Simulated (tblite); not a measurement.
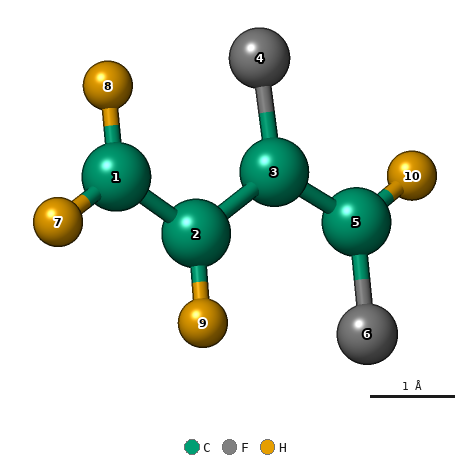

The input geometry (ball-and-stick view, seen at an oblique angle; atoms are numbered from 1 in the order of the input). Bond lengths as drawn: C–C 1.32 to 1.47 Å, C–F 1.36 to 1.38 Å and C–H 1.07 to 1.10 Å.

# C4H4F2: geometry relaxation

C4H4F2, computed with GFN2-xTB geometry optimisation, gas phase (tblite 0.8.0).

## Input file
```
{"job": {"kind": "relax", "xc": "GFN2-xTB", "basis": "xTB"}, "charge": 0, "multiplicity": 1}
C     -1.753800     0.334900    -0.071900
C     -0.645300    -0.366400     0.097700
C      0.646700     0.308400    -0.091600
F      0.643500     1.639700    -0.463000
C      1.795100    -0.314300     0.067600
F      1.755800    -1.624700     0.415000
H     -2.722600    -0.160800     0.074200
H     -1.717200     1.399900    -0.355200
H     -0.718900    -1.408600     0.391200
H      2.725800     0.196500    -0.086400
```

The first line tells a small driver script what to run in tblite; the rest is the geometry in Å.

Machine: 1 CPU thread, shared host.

Launch command:
```bash
OMP_NUM_THREADS=1 python <driver script> task.json out
```

## What the program printed
```
step      E/eV     max force
  0    -544.15911    1.372
  1    -544.23533    1.004
  2    -544.29107    0.692
  3    -544.31912    0.513
  4    -544.34140    0.374
  5    -544.35568    0.369
  6    -544.36467    0.256
  7    -544.36753    0.178
  8    -544.36878    0.131
  9    -544.37011    0.098
 10    -544.37113    0.092
 11    -544.37198    0.097
 12    -544.37253    0.088
 13    -544.37308    0.080
 14    -544.37354    0.064
 15    -544.37380    0.042
 16    -544.37391    0.024
 17    -544.37396    0.023
 18    -544.37400    0.017
 19    -544.37401    0.008
```

## Trajectory as extended XYZ (Å, eV, eV/Å), 20 frames, from step=0 to step=19
```
10
Properties=species:S:1:pos:R:3:forces:R:3 step=0 energy=-544.15911
C    -1.7538    0.3349   -0.0719   -1.0070   0.3140  -0.0740
C    -0.6453   -0.3664    0.0977    0.1340   0.8430  -0.1360
C     0.6467    0.3084   -0.0916   -1.3280   0.3130  -0.1440
F     0.6435    1.6397   -0.4630   -0.0170  -1.3050   0.3890
C     1.7951   -0.3143    0.0676    0.3540  -0.4110   0.0660
F     1.7558   -1.6247    0.4150    0.5870   0.6840  -0.1650
H    -2.7226   -0.1608    0.0742    0.4540   0.5890  -0.1670
H    -1.7172    1.3999   -0.3552   -0.2330  -0.8220   0.2080
H    -0.7189   -1.4086    0.3912    0.5680   0.2820  -0.1200
H     2.7258    0.1965   -0.0864    0.4880  -0.4870   0.1430
10
Properties=species:S:1:pos:R:3:forces:R:3 step=1 energy=-544.23533
C    -1.7682    0.3394   -0.0730   -0.0390  -0.0560   0.0140
C    -0.6434   -0.3544    0.0957   -0.6740   0.4880  -0.0500
C     0.6277    0.3129   -0.0937    0.4580  -0.6390   0.1210
F     0.6433    1.6211   -0.4574   -0.0810  -0.5670   0.1800
C     1.8001   -0.3202    0.0685   -0.7940   0.5850  -0.1880
F     1.7642   -1.6149    0.4126    0.5540   0.1610  -0.0280
H    -2.7161   -0.1524    0.0718   -0.0730   0.3120  -0.0850
H    -1.7206    1.3881   -0.3522   -0.2810  -0.3330   0.0790
H    -0.7108   -1.4045    0.3895    0.5410   0.4880  -0.1710
H     2.7328    0.1895   -0.0844    0.3890  -0.4390   0.1280
10
Properties=species:S:1:pos:R:3:forces:R:3 step=2 energy=-544.29107
C    -1.7784    0.3414   -0.0735    0.1350   0.0050   0.0010
C    -0.6539   -0.3379    0.0936   -0.3240  -0.2760   0.1180
C     0.6232    0.3047   -0.0929    0.0840  -0.4140   0.0910
F     0.6417    1.5989   -0.4506   -0.0790   0.0970  -0.0100
C     1.7896   -0.3138    0.0659    0.1520   0.2510  -0.1010
F     1.7794   -1.6056    0.4106    0.4490  -0.0350   0.0230
H    -2.7131   -0.1414    0.0687   -0.5440   0.0260   0.0000
H    -1.7277    1.3746   -0.3489   -0.2890   0.2190  -0.0680
H    -0.6960   -1.3934    0.3854    0.4010   0.5370  -0.1730
H     2.7442    0.1772   -0.0808    0.0150  -0.4110   0.1200
10
Properties=species:S:1:pos:R:3:forces:R:3 step=3 energy=-544.31912
C    -1.7827    0.3432   -0.0739   -0.1080  -0.0500   0.0230
C    -0.6627   -0.3349    0.0946    0.0150  -0.1800   0.0600
C     0.6186    0.2956   -0.0915    0.1130  -0.1630   0.0410
F     0.6397    1.5891   -0.4473   -0.0980   0.2410  -0.0550
C     1.7904   -0.3087    0.0634    0.1370  -0.0730  -0.0050
F     1.7945   -1.6009    0.4098    0.3860  -0.0940   0.0360
H    -2.7206   -0.1353    0.0672   -0.5130   0.0050   0.0070
H    -1.7361    1.3715   -0.3484   -0.2510   0.4040  -0.1170
H    -0.6819   -1.3789    0.3805    0.2530   0.1290  -0.0510
H     2.7497    0.1641   -0.0769    0.0670  -0.2180   0.0620
10
Properties=species:S:1:pos:R:3:forces:R:3 step=4 energy=-544.34140
C    -1.7913    0.3437   -0.0737   -0.0940   0.0140   0.0080
C    -0.6689   -0.3330    0.0959    0.0280   0.1190  -0.0480
C     0.6164    0.2855   -0.0898    0.0540   0.2240  -0.0460
F     0.6358    1.5835   -0.4450   -0.0750   0.1760  -0.0440
C     1.7923   -0.3072    0.0615    0.2110  -0.2690   0.0580
F     1.8163   -1.5980    0.4096    0.2840  -0.1870   0.0570
H    -2.7362   -0.1289    0.0656   -0.3740   0.0080   0.0060
H    -1.7487    1.3760   -0.3500   -0.2160   0.2580  -0.0760
H    -0.6643   -1.3656    0.3757    0.1050  -0.3060   0.0780
H     2.7575    0.1485   -0.0724    0.0780  -0.0370   0.0070
10
Properties=species:S:1:pos:R:3:forces:R:3 step=5 energy=-544.35568
C    -1.7980    0.3446   -0.0735   -0.3430   0.1340  -0.0230
C    -0.6746   -0.3284    0.0958    0.2160   0.0100  -0.0340
C     0.6165    0.2822   -0.0893    0.1250   0.2400  -0.0420
F     0.6317    1.5819   -0.4439   -0.0130   0.1430  -0.0390
C     1.7967   -0.3099    0.0610    0.0330  -0.2280   0.0590
F     1.8370   -1.5995    0.4106    0.1750  -0.2050   0.0580
H    -2.7538   -0.1239    0.0646   -0.1010   0.0770  -0.0150
H    -1.7617    1.3827   -0.3523   -0.1840   0.0620  -0.0210
H    -0.6496   -1.3616    0.3736   -0.0060  -0.3150   0.0880
H     2.7646    0.1366   -0.0690    0.0980   0.0820  -0.0300
10
Properties=species:S:1:pos:R:3:forces:R:3 step=6 energy=-544.36467
C    -1.8096    0.3481   -0.0739    0.1080  -0.1010   0.0310
C    -0.6756   -0.3264    0.0955   -0.1260   0.2060  -0.0860
C     0.6206    0.2824   -0.0893   -0.0410   0.1860  -0.0260
F     0.6284    1.5839   -0.4439    0.0680   0.0490  -0.0160
C     1.7998   -0.3146    0.0611    0.1200  -0.1790   0.0540
F     1.8570   -1.6050    0.4126    0.0510  -0.1080   0.0290
H    -2.7700   -0.1185    0.0635    0.0360   0.0860  -0.0180
H    -1.7759    1.3891   -0.3544   -0.1540  -0.0500   0.0120
H    -0.6378   -1.3626    0.3732   -0.0870  -0.2030   0.0620
H     2.7719    0.1282   -0.0668    0.0250   0.1130  -0.0410
10
Properties=species:S:1:pos:R:3:forces:R:3 step=7 energy=-544.36753
C    -1.8098    0.3472   -0.0734   -0.0670   0.0470  -0.0110
C    -0.6772   -0.3240    0.0943    0.0850  -0.0470  -0.0110
C     0.6221    0.2855   -0.0897    0.0390   0.0000   0.0150
F     0.6289    1.5869   -0.4447    0.0960   0.0100  -0.0040
C     1.8022   -0.3184    0.0621   -0.0380  -0.0130   0.0120
F     1.8611   -1.6088    0.4137    0.0280  -0.0560   0.0150
H    -2.7729   -0.1167    0.0631    0.0770   0.0790  -0.0170
H    -1.7810    1.3904   -0.3549   -0.1340  -0.1130   0.0300
H    -0.6377   -1.3668    0.3743   -0.0900   0.0160   0.0010
H     2.7732    0.1292   -0.0673    0.0030   0.0770  -0.0300
10
Properties=species:S:1:pos:R:3:forces:R:3 step=8 energy=-544.36878
C    -1.8098    0.3474   -0.0734    0.0090  -0.0050   0.0000
C    -0.6762   -0.3243    0.0937    0.0320  -0.0260  -0.0060
C     0.6232    0.2869   -0.0896    0.0300  -0.0510   0.0220
F     0.6308    1.5884   -0.4452    0.0940  -0.0200   0.0060
C     1.8024   -0.3197    0.0627   -0.0170   0.0180   0.0020
F     1.8611   -1.6109    0.4142    0.0270  -0.0070   0.0020
H    -2.7717   -0.1155    0.0629    0.0340   0.0460  -0.0090
H    -1.7837    1.3890   -0.3545   -0.1160  -0.0580   0.0150
H    -0.6403   -1.3683    0.3749   -0.0700   0.0650  -0.0150
H     2.7729    0.1317   -0.0682   -0.0250   0.0370  -0.0180
10
Properties=species:S:1:pos:R:3:forces:R:3 step=9 energy=-544.37011
C    -1.8095    0.3470   -0.0733    0.0580  -0.0290   0.0030
C    -0.6750   -0.3243    0.0928   -0.0090  -0.0070   0.0030
C     0.6246    0.2872   -0.0891    0.0190  -0.0740   0.0170
F     0.6349    1.5892   -0.4454    0.0830  -0.0500   0.0170
C     1.8029   -0.3211    0.0634    0.0160   0.0290  -0.0030
F     1.8630   -1.6131    0.4148    0.0250   0.0420  -0.0100
H    -2.7705   -0.1128    0.0624   -0.0250  -0.0140   0.0070
H    -1.7900    1.3866   -0.3539   -0.0770   0.0200  -0.0060
H    -0.6439   -1.3685    0.3751   -0.0440   0.0810  -0.0230
H     2.7724    0.1345   -0.0694   -0.0460   0.0020  -0.0050
10
Properties=species:S:1:pos:R:3:forces:R:3 step=10 energy=-544.37113
C    -1.8094    0.3466   -0.0732    0.0470  -0.0230   0.0000
C    -0.6744   -0.3238    0.0920   -0.0270   0.0170   0.0070
C     0.6259    0.2863   -0.0884    0.0100  -0.0650   0.0080
F     0.6398    1.5884   -0.4451    0.0690  -0.0580   0.0200
C     1.8039   -0.3224    0.0640    0.0310   0.0210  -0.0030
F     1.8667   -1.6144    0.4152    0.0190   0.0540  -0.0130
H    -2.7709   -0.1102    0.0619   -0.0440  -0.0610   0.0190
H    -1.7979    1.3850   -0.3536   -0.0340   0.0680  -0.0180
H    -0.6467   -1.3671    0.3748   -0.0280   0.0540  -0.0180
H     2.7719    0.1362   -0.0702   -0.0420  -0.0060  -0.0010
10
Properties=species:S:1:pos:R:3:forces:R:3 step=11 energy=-544.37198
C    -1.8097    0.3463   -0.0732   -0.0020   0.0090  -0.0080
C    -0.6742   -0.3227    0.0913   -0.0340   0.0320   0.0080
C     0.6273    0.2842   -0.0876   -0.0010  -0.0340  -0.0040
F     0.6454    1.5864   -0.4443    0.0510  -0.0450   0.0170
C     1.8053   -0.3233    0.0645    0.0280   0.0010   0.0010
F     1.8716   -1.6147    0.4154    0.0150   0.0330  -0.0080
H    -2.7725   -0.1085    0.0618   -0.0280  -0.0890   0.0250
H    -1.8065    1.3846   -0.3536    0.0070   0.0770  -0.0210
H    -0.6491   -1.3649    0.3741   -0.0190   0.0100  -0.0070
H     2.7713    0.1372   -0.0710   -0.0160   0.0060  -0.0020
10
Properties=species:S:1:pos:R:3:forces:R:3 step=12 energy=-544.37253
C    -1.8105    0.3466   -0.0734   -0.0430   0.0330  -0.0120
C    -0.6746   -0.3215    0.0911   -0.0330   0.0330   0.0050
C     0.6282    0.2822   -0.0872   -0.0100  -0.0060  -0.0090
F     0.6500    1.5842   -0.4435    0.0340  -0.0190   0.0090
C     1.8065   -0.3239    0.0648    0.0130  -0.0140   0.0030
F     1.8753   -1.6144    0.4154    0.0160   0.0000   0.0010
H    -2.7739   -0.1090    0.0621    0.0030  -0.0850   0.0230
H    -1.8120    1.3856   -0.3539    0.0270   0.0550  -0.0160
H    -0.6509   -1.3631    0.3735   -0.0170  -0.0160   0.0010
H     2.7708    0.1380   -0.0715    0.0090   0.0200  -0.0050
10
Properties=species:S:1:pos:R:3:forces:R:3 step=13 energy=-544.37308
C    -1.8119    0.3475   -0.0739   -0.0650   0.0450  -0.0120
C    -0.6756   -0.3200    0.0910   -0.0260   0.0250   0.0010
C     0.6289    0.2801   -0.0869   -0.0150   0.0150  -0.0080
F     0.6551    1.5818   -0.4426    0.0150   0.0100  -0.0010
C     1.8078   -0.3245    0.0652   -0.0050  -0.0240   0.0030
F     1.8788   -1.6141    0.4155    0.0210  -0.0340   0.0100
H    -2.7749   -0.1113    0.0629    0.0340  -0.0620   0.0150
H    -1.8164    1.3875   -0.3545    0.0320   0.0180  -0.0060
H    -0.6532   -1.3617    0.3729   -0.0170  -0.0210   0.0040
H     2.7704    0.1393   -0.0721    0.0260   0.0270  -0.0070
10
Properties=species:S:1:pos:R:3:forces:R:3 step=14 energy=-544.37354
C    -1.8137    0.3489   -0.0745   -0.0530   0.0360  -0.0060
C    -0.6770   -0.3183    0.0910   -0.0140   0.0130  -0.0040
C     0.6293    0.2784   -0.0868   -0.0150   0.0230  -0.0030
F     0.6600    1.5801   -0.4418   -0.0040   0.0280  -0.0080
C     1.8087   -0.3253    0.0655   -0.0180  -0.0240   0.0020
F     1.8815   -1.6144    0.4156    0.0250  -0.0470   0.0140
H    -2.7748   -0.1150    0.0640    0.0480  -0.0300   0.0060
H    -1.8192    1.3898   -0.3552    0.0240  -0.0130   0.0020
H    -0.6560   -1.3607    0.3725   -0.0160  -0.0060   0.0020
H     2.7701    0.1412   -0.0729    0.0220   0.0190  -0.0040
10
Properties=species:S:1:pos:R:3:forces:R:3 step=15 energy=-544.37380
C    -1.8152    0.3502   -0.0750   -0.0190   0.0150   0.0010
C    -0.6783   -0.3171    0.0910   -0.0010   0.0060  -0.0060
C     0.6293    0.2777   -0.0868   -0.0070   0.0170   0.0020
F     0.6629    1.5796   -0.4416   -0.0140   0.0250  -0.0080
C     1.8090   -0.3261    0.0657   -0.0190  -0.0160  -0.0010
F     1.8831   -1.6153    0.4160    0.0250  -0.0320   0.0090
H    -2.7738   -0.1182    0.0649    0.0350  -0.0090   0.0000
H    -1.8199    1.3912   -0.3556    0.0110  -0.0210   0.0040
H    -0.6583   -1.3603    0.3723   -0.0130   0.0140  -0.0020
H     2.7700    0.1429   -0.0734    0.0020   0.0010   0.0010
10
Properties=species:S:1:pos:R:3:forces:R:3 step=16 energy=-544.37391
C    -1.8157    0.3508   -0.0751    0.0070   0.0000   0.0040
C    -0.6788   -0.3166    0.0909    0.0060   0.0050  -0.0060
C     0.6292    0.2779   -0.0868    0.0000   0.0070   0.0040
F     0.6636    1.5800   -0.4416   -0.0150   0.0120  -0.0040
C     1.8088   -0.3267    0.0658   -0.0120  -0.0080  -0.0020
F     1.8839   -1.6161    0.4162    0.0200  -0.0110   0.0030
H    -2.7728   -0.1197    0.0652    0.0150  -0.0030  -0.0010
H    -1.8196    1.3914   -0.3557    0.0020  -0.0120   0.0020
H    -0.6595   -1.3599    0.3722   -0.0100   0.0210  -0.0040
H     2.7698    0.1435   -0.0736   -0.0130  -0.0110   0.0040
10
Properties=species:S:1:pos:R:3:forces:R:3 step=17 energy=-544.37396
C    -1.8159    0.3511   -0.0750    0.0160  -0.0060   0.0040
C    -0.6789   -0.3162    0.0907    0.0080   0.0050  -0.0040
C     0.6291    0.2781   -0.0867    0.0040   0.0010   0.0030
F     0.6635    1.5805   -0.4418   -0.0110   0.0010  -0.0010
C     1.8085   -0.3271    0.0657   -0.0040  -0.0030  -0.0020
F     1.8846   -1.6167    0.4164    0.0130   0.0030  -0.0010
H    -2.7720   -0.1203    0.0653    0.0020  -0.0040  -0.0010
H    -1.8194    1.3912   -0.3557   -0.0030   0.0000  -0.0010
H    -0.6601   -1.3595    0.3721   -0.0070   0.0170  -0.0030
H     2.7695    0.1435   -0.0736   -0.0180  -0.0140   0.0050
10
Properties=species:S:1:pos:R:3:forces:R:3 step=18 energy=-544.37400
C    -1.8158    0.3512   -0.0749    0.0140  -0.0060   0.0020
C    -0.6788   -0.3158    0.0905    0.0070   0.0040  -0.0010
C     0.6291    0.2783   -0.0866    0.0040  -0.0020   0.0010
F     0.6632    1.5808   -0.4418   -0.0070  -0.0050   0.0010
C     1.8082   -0.3275    0.0657    0.0010   0.0000  -0.0010
F     1.8855   -1.6171    0.4165    0.0050   0.0090  -0.0030
H    -2.7715   -0.1208    0.0654   -0.0040  -0.0040   0.0000
H    -1.8195    1.3911   -0.3557   -0.0040   0.0070  -0.0020
H    -0.6606   -1.3588    0.3720   -0.0030   0.0070  -0.0010
H     2.7691    0.1433   -0.0735   -0.0130  -0.0110   0.0030
10
Properties=species:S:1:pos:R:3:forces:R:3 step=19 energy=-544.37401
C    -1.8157    0.3512   -0.0749    0.0060  -0.0010   0.0000
C    -0.6786   -0.3156    0.0904    0.0030   0.0020   0.0010
C     0.6292    0.2784   -0.0865    0.0020  -0.0010   0.0000
F     0.6631    1.5807   -0.4418   -0.0030  -0.0040   0.0010
C     1.8081   -0.3278    0.0656    0.0020   0.0010  -0.0010
F     1.8862   -1.6171    0.4165    0.0000   0.0060  -0.0020
H    -2.7714   -0.1210    0.0654   -0.0010  -0.0030   0.0000
H    -1.8199    1.3911   -0.3558   -0.0040   0.0070  -0.0020
H    -0.6609   -1.3583    0.3719   -0.0010   0.0000   0.0010
H     2.7687    0.1429   -0.0734   -0.0040  -0.0050   0.0010
```

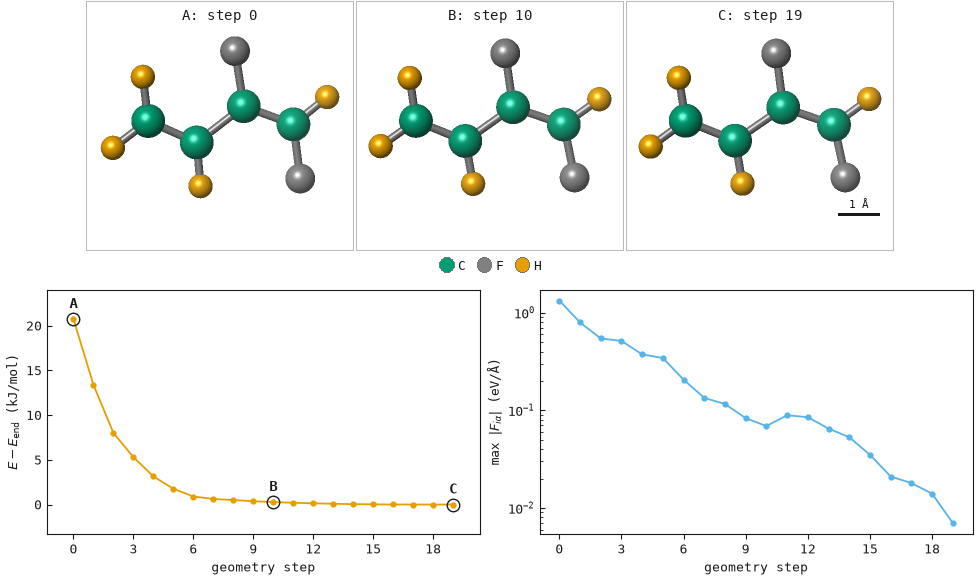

Frames of the relaxation (ball-and-stick view, seen on its broad side) above the curves, on which the letters mark them (steps are counted from 0).

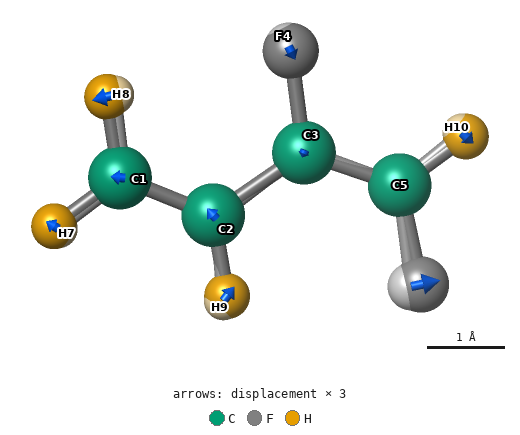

Start (faint) and end (solid) with the displacements as blue arrows, magnified 3 times (ball-and-stick view, seen on its broad side). The two geometries are laid on each other by the best rigid fit. The atom that moves furthest after the best rigid fit is F6 (0.13 Å). Largest moves by element: F 0.13 Å, H 0.10 Å, C 0.06 Å. Among the contacts that change: C3–F4 1.382 → 1.350 Å, C1–H7 1.098 → 1.075 Å, C2–C3 1.470 → 1.447 Å, C5–F6 1.356 → 1.338 Å. Among the angles that change: C3–C2–H9 122.4° → 114.4°, F6–C5–H10 121.5° → 113.7°, C1–C2–C3 118.5° → 123.5°. After 19 geometry steps the energy has fallen by 20.7 kJ/mol. Largest force component: 1.3 eV/Å at the start, 0.007 eV/Å at the end. (Atoms are counted from 1 in the order of the input.)

## Key numbers

| quantity | value |
| --- | --- |
| outcome | converged |
| total energy | −544.3740 eV |
| peak memory | 0.18 GiB |

Timing: the GFN2-xTB geometry optimisation behind this (10 atoms in its input) took 0.11 s (wall time) on one thread of Arm Neoverse N1. The machine was shared with other jobs.
